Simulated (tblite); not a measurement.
**C2H6BFSe (SMILES C[Se]B(C)F): GFN1-xTB**

What is the energy change on altering one bond length of C2H6BFSe at GFN1-xTB? Input form: a Python script.

The calculation is run with tblite 0.8.0.

31 further runs of the same task are left out: 31 set aside as unsound or not needed.

### 1 The molecule

The species is C2H6BFSe (11 atoms), meant as a singlet with charge 0. SMILES: `C[Se]B(C)F`. Geometry: relaxed at PBE0-D4/def2-TZVP. This is one conformer, not always the lowest.

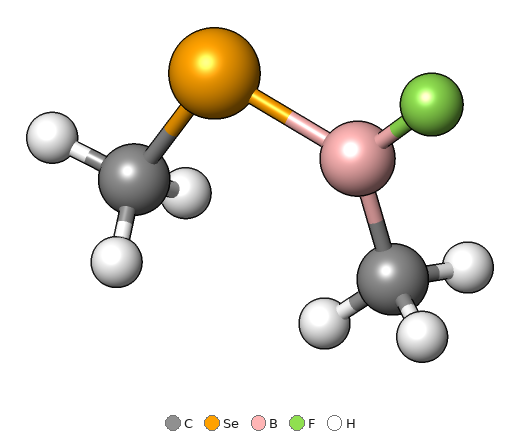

The structure, seen from a chosen angle (carbon grey, selenium orange, boron pink, fluorine green, hydrogen white).

### 2 Energy and gradient at GFN1-xTB

start.xyz reads:

```xyz
11

C     -1.223000    -0.325000    -1.372900
Se    -1.754300     0.212100     0.424900
B     -0.025800     0.353100     1.295100
C      1.371900     0.096900     0.654300
F     -0.086400     0.722900     2.575200
H     -2.140700    -0.412700    -1.951400
H     -0.718500    -1.288000    -1.346500
H     -0.584000     0.432300    -1.820800
H      1.347700    -0.316500    -0.352800
H      1.925800     1.042100     0.620100
H      1.952600    -0.574200     1.295400
```

script.py reads:

```python
# GFN1-xTB energy and gradient
import json
import numpy as np
from tblite.interface import Calculator
from tblite.interface import symbols_to_numbers

symbols = list(map(str, np.loadtxt("start.xyz", skiprows=2, usecols=0, dtype=str, ndmin=1)))
numbers = np.array(symbols_to_numbers(symbols))
positions = np.loadtxt("start.xyz", skiprows=2, usecols=(1, 2, 3), ndmin=2) / 0.5291772

xtb = Calculator("GFN1-xTB", numbers, positions, charge=0, uhf=0)
xtb.set("verbosity", 0)
xtb.set("accuracy", 0.1)
xtb.add("spin-polarization", 1.0)
res = xtb.singlepoint()

print(f"Total energy: {res.get('energy') * 27.211386:.8f} eV")
eps = np.atleast_2d(res.get("orbital-energies")) * 27.211386
occ = np.atleast_2d(res.get("orbital-occupations"))
filled = occ.sum(axis=0) if eps.shape[0] == 1 else occ[0]
homo = np.nonzero(filled > 0.5)[0].max()
print(f"HOMO {eps[0, homo]:.4f} eV")
if homo + 1 < eps.shape[1]:
    print(f"LUMO {eps[0, homo + 1]:.4f} eV, gap {eps[0, homo + 1] - eps[0, homo]:.4f} eV")
mu = res.get("dipole") * 2.541746
print(f"|mu|: {np.linalg.norm(mu):.4f} D, components " + " ".join(f"{c:.4f}" for c in mu))
q = res.get("charges")
g = res.get("gradient")
print("atom     charge      dE/dx        dE/dy        dE/dz   (Eh/bohr)")
for i, s in enumerate(symbols):
    print(f"{s:<2}{i + 1:<3} {q[i]:9.4f} {g[i, 0]:12.7f} {g[i, 1]:12.7f} {g[i, 2]:12.7f}")
print(f"gradient norm {np.linalg.norm(g):.6f} Eh/bohr")
out = {k: np.asarray(res.get(k)).tolist() for k in ("energy", "gradient", "charges", "dipole", "orbital-energies", "orbital-occupations")}
out.update(symbols=symbols, positions=(positions * 0.529177210903).tolist())
json.dump(out, open("results.json", "w"))
```

Started as:

```sh
python script.py
```

Log:

```text
Total energy: -474.53056358 eV
HOMO -10.9204 eV
LUMO -6.1911 eV, gap 4.7294 eV
|mu|: 2.0839 D, components 0.5266 -0.5425 -1.9419
atom     charge      dE/dx        dE/dy        dE/dz   (Eh/bohr)
C 1     -0.0899    0.0003906   -0.0002069   -0.0004655
Se2      0.0026   -0.0047304   -0.0014023   -0.0059591
B 3      0.3733    0.0150813    0.0042934    0.0173647
C 4     -0.2028   -0.0086041   -0.0022415   -0.0052265
F 5     -0.3061   -0.0026898   -0.0020622   -0.0079624
H 6      0.0312   -0.0025989   -0.0001264   -0.0012606
H 7      0.0257    0.0001266   -0.0020460    0.0018011
H 8      0.0256    0.0004991    0.0026400    0.0005230
H 9      0.0342    0.0017088   -0.0003612   -0.0017586
H 10     0.0531    0.0004833    0.0021923    0.0007573
H 11     0.0529    0.0003335   -0.0006791    0.0021867
gradient norm 0.028798 Eh/bohr
```

Wall time 0.37 s (1 thread of Intel Xeon at 2.50GHz (Skylake/Cascade Lake), shared host).

### 3 The distorted shape, same level

xtb_job.py reads:

```python
import json
import numpy as np
from tblite.interface import Calculator

symbols = ["C", "Se", "B", "C", "F", "H", "H", "H", "H", "H", "H"]
numbers = np.array([6, 34, 5, 6, 9, 1, 1, 1, 1, 1, 1])
positions = np.array([  # bohr
    [-2.787817, 0.295738, -2.619349],
    [-3.791828, 1.310710, 0.778000],
    [-0.525436, 1.577162, 2.422440],
    [2.115834, 1.093014, 1.211503],
    [-0.639954, 2.275982, 4.841478],
    [-4.522018, 0.130009, -3.712556],
    [-1.357768, -2.433967, -2.544516],
    [-1.580282, 1.726828, -3.465758],
    [2.070102, 0.311801, -0.691640],
    [3.162553, 2.879183, 1.146875],
    [3.213198, -0.175181, 2.423007],
])

tb = Calculator("GFN1-xTB", numbers, positions, charge=0, uhf=0)
tb.set("verbosity", 0)
tb.set("accuracy", 0.1)
tb.add("spin-polarization", 1.0)
result = tb.singlepoint()

print(f"Total energy: {result.get('energy'):.8f} Eh")
eps = np.atleast_2d(result.get("orbital-energies")) * 27.211386
occ = np.atleast_2d(result.get("orbital-occupations"))
filled = occ.sum(axis=0) if eps.shape[0] == 1 else occ[0]
homo = np.nonzero(filled > 0.5)[0].max()
print(f"HOMO {eps[0, homo]:.4f} eV")
if homo + 1 < eps.shape[1]:
    print(f"LUMO {eps[0, homo + 1]:.4f} eV, gap {eps[0, homo + 1] - eps[0, homo]:.4f} eV")
mu = result.get("dipole") * 2.541746
print(f"dipole: {np.linalg.norm(mu):.4f} D, components " + " ".join(f"{c:.4f}" for c in mu))
q = result.get("charges")
g = result.get("gradient")
print("atom     charge      dE/dx        dE/dy        dE/dz   (Eh/bohr)")
for i, s in enumerate(symbols):
    print(f"{s:<2}{i + 1:<3} {q[i]:9.4f} {g[i, 0]:12.7f} {g[i, 1]:12.7f} {g[i, 2]:12.7f}")
print(f"gradient norm {np.linalg.norm(g):.6f} Eh/bohr")
out = {k: np.asarray(result.get(k)).tolist() for k in ("energy", "gradient", "charges", "dipole", "orbital-energies", "orbital-occupations")}
out.update(symbols=symbols, positions=(positions * 0.529177210903).tolist())
json.dump(out, open("results.json", "w"))
```

Started as:

```sh
python xtb_job.py
```

Log:

```text
Total energy: -17.36378980 Eh
HOMO -10.9915 eV
LUMO -6.7459 eV, gap 4.2457 eV
dipole: 1.7105 D, components 0.3332 -0.0683 -1.6763
atom     charge      dE/dx        dE/dy        dE/dz   (Eh/bohr)
C 1     -0.0582   -0.0293576    0.0588177   -0.0116068
Se2      0.0097   -0.0068962    0.0028184    0.0017622
B 3      0.3783    0.0130077    0.0032133    0.0159936
C 4     -0.2024   -0.0079930   -0.0019203   -0.0053876
F 5     -0.3048   -0.0025162   -0.0019490   -0.0073309
H 6      0.0299   -0.0065355    0.0075169   -0.0015946
H 7     -0.0199    0.0411570   -0.0802929    0.0071472
H 8      0.0247   -0.0036945    0.0105580   -0.0001006
H 9      0.0350    0.0018481   -0.0002647   -0.0017429
H 10     0.0538    0.0006599    0.0022149    0.0007364
H 11     0.0540    0.0003203   -0.0007124    0.0021239
gradient norm 0.116391 Eh/bohr
```

It took 0.2 s on 1 thread of Intel Xeon at 2.50GHz (Skylake/Cascade Lake), shared host.

### 4 What came out

At GFN1-xTB:

```
                                                         quantity         value
                                        first shape: total energy  -17.43868 Eh
                                       first shape: dipole moment        2.08 D
                                         first shape: HOMO energy     -10.92 eV
                                         first shape: LUMO energy      -6.19 eV
                                       first shape: HOMO–LUMO gap       4.73 eV
                            first shape: largest force on an atom    1.203 eV/Å
                                    distorted shape: total energy  -17.36379 Eh
                                   distorted shape: dipole moment        1.71 D
                                     distorted shape: HOMO energy     -10.99 eV
                                     distorted shape: LUMO energy      -6.75 eV
                                   distorted shape: HOMO–LUMO gap       4.25 eV
                        distorted shape: largest force on an atom    4.654 eV/Å
energy change with the C1–H7 bond stretched from 1.087 to 1.631 Å      2.038 eV
```

With the C1–H7 bond stretched from 1.087 to 1.631 Å the energy rises by 2.04 eV (197 kJ/mol). The first shape isn't relaxed at this level, so the change isn't measured from a minimum. The largest force (first shape) is 1.20 eV/Å: the shape isn't a stationary point for this species at this level. Mulliken charges (distorted shape) run from -0.30 on F5 to +0.38 on B3.
